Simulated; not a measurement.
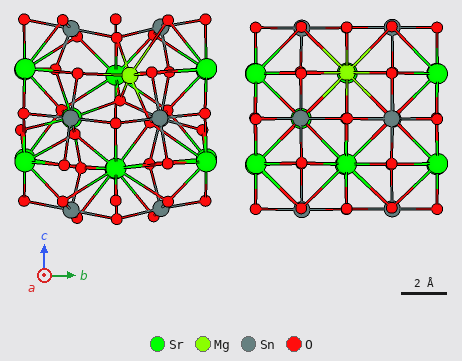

Two geometries of a defect cell of composition Sr8MgSn7O24, drawn at one scale. One is the start of a relaxation, the other its converged end. Style: ball-and-stick. Shown: the atoms within 5.8 Å of the atom that moves most (axes of the cell of the calculation), along the a axis.

Computed with DFT, PBEsol, PAW, plane waves. Set-up: plane-wave cutoff 420 eV; k-point mesh 1 × 1 × 1; mesh shifted by (0.25, 0.25, 0.25); no spin polarisation; atoms relaxed in a fixed cell; force threshold 0.03 eV/Å; at most 80 steps.

Question: Which of the two is the end point?

Answer: The left one is the relaxed one. The atoms of the start lie slightly off their symmetric places, so part of the fall in energy undoes that. The energy falls by 7.350 eV per cell of the calculation in 16 geometry steps. The largest force component goes from 4.9 to 0.008 eV/Å. The largest move is that of an O atom, 0.85 Å along [0 1 3]. Largest moves by element: O 0.85 Å, Mg 0.72 Å, Sr 0.29 Å, Sn 0.07 Å. The lattice vectors keep their values. Some distances before and after: Mg–O 2.889 → 3.914 Å, O–Sr 2.872 → 3.742 Å, O–Sr 2.830 → 3.673 Å, Mg–O 2.906 → 2.125 Å. Bonds break, among them: O–Sr (2.87 → 3.74 Å). Among the angles between lasting bonds that change: Sr–O–Sn 179.0° → 135.6°, Sr–O–Sn 179.3° → 138.8°, Sn–O–Sn 179.6° → 141.6°. The run took 12 s on 1 × NVIDIA GB200 with 8 threads of Arm Neoverse-V2, peak memory 1.7 GiB.

Limits of the set-up: the periodic images lie only 8.1 Å apart, so the values are limited by the cell's size.
